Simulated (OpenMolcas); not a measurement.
**One shape, several levels: singlet C2H6Ga+**

We compute a comparison of 6 runs (HF/3-21G, HF/6-31G*, B2PLYP/6-31G*, B3LYP/6-31G*, PBE0/6-31G*, SVWN5/6-31G*) of singlet C2H6Ga+. 

The results are computed with OpenMolcas 26.06.

1 further run of the same task is left out (set aside as unsound or not needed).

**1. The structure to begin with**

The species is C2H6Ga+ (9 atoms), meant as a singlet with charge +1. As SMILES of the parent species, `C[Ga]C`. The shape is that of a PBE0-D4/def2-TZVP optimisation. That shape belongs to the parent species and isn't relaxed for this state.

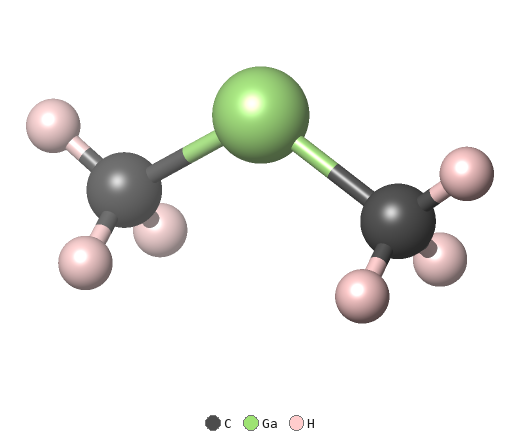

Viewed from a chosen angle; carbon dark grey, gallium green, hydrogen pink.

**2. The energy at HF/3-21G (run 1)**

File struct.xyz:

```xyz
9

C     -1.246620     1.163020     0.175280
Ga     0.456630     0.385560     0.873010
C      1.273950    -1.139610    -0.126050
H     -2.014290     0.382510     0.177460
H     -1.092470     1.479700    -0.861100
H     -1.602690     2.011340     0.758180
H      2.201980    -1.496820     0.318200
H      1.469380    -0.822030    -1.155250
H      0.554120    -1.963680    -0.159730
```

File test.input:

```
* C2H6Ga Hartree-Fock

&GATEWAY
  BasLib
  $CurrDir
  Coord
  struct.xyz
  Basis
  3-21G
  Group
  NoSym

&SEWARD

&SCF
  Charge
  1
  Thresholds
  1e-10 1e-07 1e-07 1e-05
  PrOrbitals
  1 2
```

The basis set 3-21G is read from a file made from the Basis Set Exchange's data (not shown).

Launch:

```console
$ export MOLCAS_MEM=1860
$ pymolcas test.input > test.log
```

Log:

```text
--- Start Module: gateway ---
[...]
--- Stop Module: gateway /rc=_RC_ALL_IS_WELL_ ---
--- Start Module: seward ---
[...]
      Basis functions           52
--- Stop Module: seward /rc=_RC_ALL_IS_WELL_ ---
--- Start Module: scf ---
[...]
       Convergence after  14 Iterations
[...]
::    Total SCF energy                              -1992.3764507368
[...]
      Total spin, S                                     0.0000000000
[...]
      Total electronic charge=   48.000000
      Total            charge=    1.000000
[...]
      Dipole Moment (debye):
      Origin of the operator (angstrom)=    0.3164    0.2672    0.6046
                   X=  7.3901E-01               Y=  6.2217E-01               Z=  1.4285E+00           Total=  1.7245E+00
      Center of Charge (angstrom)
[...]
--- Stop Module: scf /rc=_RC_ALL_IS_WELL_ ---
[...]
```

It took 1.6 s on 1 thread of Intel Xeon 6975P-C (Granite Rapids), shared host; peak memory 0.38 GiB.

**3. The energy at HF/6-31G(d) (spherical functions) (run 2)**

File run.input:

```
>>> EXPORT MOLCAS_PRINT=2

&GATEWAY
 BasLib
 $CurrDir
 Coord
 9
 angstrom
 C       -1.246620       1.163020       0.175280
 Ga       0.456630       0.385560       0.873010
 C        1.273950      -1.139610      -0.126050
 H       -2.014290       0.382510       0.177460
 H       -1.092470       1.479700      -0.861100
 H       -1.602690       2.011340       0.758180
 H        2.201980      -1.496820       0.318200
 H        1.469380      -0.822030      -1.155250
 H        0.554120      -1.963680      -0.159730
 Basis
 6-31Gs
 Group
 NoSym

&SEWARD

&SCF
 Charge
 1
 Thresholds
 1e-10 1e-07 1e-07 1e-05
 PrOrbitals
 1
```

The basis set 6-31G* is read from a file made from the Basis Set Exchange's data (not shown).

Launch:

```console
$ export MOLCAS_MEM=1860
$ pymolcas run.input > run.log
```

Log:

```text
--- Start Module: gateway ---
[...]
--- Stop Module: gateway /rc=_RC_ALL_IS_WELL_ ---
--- Start Module: seward ---
[...]
      Basis functions           72
--- Stop Module: seward /rc=_RC_ALL_IS_WELL_ ---
[...]
--- Start Module: scf ---
[...]
       Convergence after  17 Iterations
[...]
::    Total SCF energy                              -2001.9142260223
[...]
      Total spin, S                                     0.0000000000
[...]
      Total electronic charge=   48.000000
      Total            charge=    1.000000
[...]
      Dipole Moment (debye):
      Origin of the operator (angstrom)=    0.3164    0.2672    0.6046
                   X=  5.6562E-01               Y=  4.7610E-01               Z=  1.0938E+00           Total=  1.3202E+00
      Center of Charge (angstrom)
[...]
--- Stop Module: scf /rc=_RC_ALL_IS_WELL_ ---
[...]
```

Run time: 3.6 s. Hardware: 1 thread of Intel Xeon 6975P-C (Granite Rapids), shared host; peak memory 0.42 GiB.

Run 3 isn't shown in full; the table further down has it.

**4. A single-point energy at B3LYP/6-31G(d) (spherical functions) (run 4)**

File calc.input:

```
&GATEWAY
 BasLib
 $CurrDir
 Coord
 9
 angstrom
 C       -1.246620       1.163020       0.175280
 Ga       0.456630       0.385560       0.873010
 C        1.273950      -1.139610      -0.126050
 H       -2.014290       0.382510       0.177460
 H       -1.092470       1.479700      -0.861100
 H       -1.602690       2.011340       0.758180
 H        2.201980      -1.496820       0.318200
 H        1.469380      -0.822030      -1.155250
 H        0.554120      -1.963680      -0.159730
 Basis
 6-31Gs
 Group
 NoSym

&SEWARD
 GridInput
 Grid=UltraFine
 End of Grid

&SCF
 Charge
 1
 KSDFT
 B3LYP
 Thresholds
 1e-10 1e-07 1e-07 1e-05
 PrOrbitals
 0
```

The basis set 6-31G* is read from a file made from the Basis Set Exchange's data (not shown).

Launch:

```console
$ export MOLCAS_MEM=1860
$ pymolcas calc.input > calc.log
```

Log:

```text
--- Start Module: gateway ---
[...]
--- Stop Module: gateway /rc=_RC_ALL_IS_WELL_ ---
--- Start Module: seward ---
[...]
      Basis functions           72
--- Stop Module: seward /rc=_RC_ALL_IS_WELL_ ---
[...]
--- Start Module: scf ---
[...]
       Convergence after  16 Iterations
[...]
::    Total KS-DFT energy                           -2004.1560967239
[...]
      Total spin, S                                     0.0000000000
[...]
      Total electronic charge=   48.000000
      Total            charge=    1.000000
[...]
      Dipole Moment (debye):
      Origin of the operator (angstrom)=    0.3164    0.2672    0.6046
                   X=  1.4087E-01               Y=  1.1759E-01               Z=  2.8034E-01           Total=  3.3506E-01
      Center of Charge (angstrom)
[...]
--- Stop Module: scf /rc=_RC_ALL_IS_WELL_ ---
[...]
```

It took 14 s on 1 thread of Intel Xeon 6975P-C (Granite Rapids), shared host; peak memory 0.42 GiB.

Run 5 isn't shown in full; the table further down has it.

**5. A single-point energy at SVWN5/6-31G(d) (spherical functions) (run 6)**

File test.input:

```
&gateway
  baslib
  $CurrDir
  coord
  9
  angstrom
  C       -1.246620       1.163020       0.175280
  Ga       0.456630       0.385560       0.873010
  C        1.273950      -1.139610      -0.126050
  H       -2.014290       0.382510       0.177460
  H       -1.092470       1.479700      -0.861100
  H       -1.602690       2.011340       0.758180
  H        2.201980      -1.496820       0.318200
  H        1.469380      -0.822030      -1.155250
  H        0.554120      -1.963680      -0.159730
  basis
  6-31Gs
  group
  NoSym

&seward
  gridinput
  Grid=UltraFine
  End of Grid

&scf
  charge
  1
  ksdft
  SVWN5
  thresholds
  1e-10 1e-07 1e-07 1e-05
  prorbitals
  0
```

The basis set 6-31G* is read from a file made from the Basis Set Exchange's data (not shown).

Launch:

```console
$ export MOLCAS_MEM=1860
$ pymolcas test.input > test.log
```

Log:

```text
--- Start Module: gateway ---
[...]
--- Stop Module: gateway /rc=_RC_ALL_IS_WELL_ ---
--- Start Module: seward ---
[...]
      Basis functions           72
--- Stop Module: seward /rc=_RC_ALL_IS_WELL_ ---
[...]
--- Start Module: scf ---
[...]
       Convergence after  17 Iterations
[...]
::    Total KS-DFT energy                           -2000.2996632711
[...]
      Total spin, S                                     0.0000000000
[...]
      Total electronic charge=   48.000000
      Total            charge=    1.000000
[...]
      Dipole Moment (debye):
      Origin of the operator (angstrom)=    0.3164    0.2672    0.6046
                   X= -3.2931E-02               Y= -2.9239E-02               Z= -5.1222E-02           Total=  6.7550E-02
      Center of Charge (angstrom)
[...]
--- Stop Module: scf /rc=_RC_ALL_IS_WELL_ ---
[...]
```

It took 9.3 s on 1 thread of Intel Xeon 6975P-C (Granite Rapids), shared host; peak memory 0.42 GiB.

**6. The series**

```csv
run,level,frozen core orbitals,integration grid,energy (Eh),HOMO energy (eV),LUMO energy (eV),HOMO–LUMO gap (eV),wall time
1,HF/3-21G,–,–,-1992.376451,-15.94,-5.83,10.11,1.6 s
2,HF/6-31G* (spherical functions),–,–,-2001.914226,-16.05,-5.90,10.15,3.6 s
3,B2PLYP/6-31G* (spherical functions),11,UltraFine,-2003.629350,-14.46,-7.89,6.56,13 s
4,B3LYP/6-31G* (spherical functions),–,UltraFine,-2004.156097,-13.37,-9.29,4.08,14 s
5,PBE0/6-31G* (spherical functions),–,UltraFine,-2003.745808,-13.61,-8.99,4.61,14 s
6,SVWN5/6-31G* (spherical functions),–,UltraFine,-2000.299663,-12.65,-10.01,2.64,9.3 s
```

**7. Summary of results**

```
            quantity           value
 run 6: total energy  -2000.29966 Eh
  run 6: HOMO energy       -12.65 eV
  run 6: LUMO energy       -10.01 eV
run 6: HOMO–LUMO gap         2.64 eV
```

What this shows: The HOMO–LUMO gap runs from 2.64 eV (SVWN5/6-31G*) to 10.15 eV (HF/6-31G*). Exact exchange widens orbital gaps. For B2PLYP the log adds the whole second-order term; the table takes 0.27 of it, as the functional is defined. Totals of different functionals can't be ranked against each other. All runs together took 57 s, the longest 14 s.
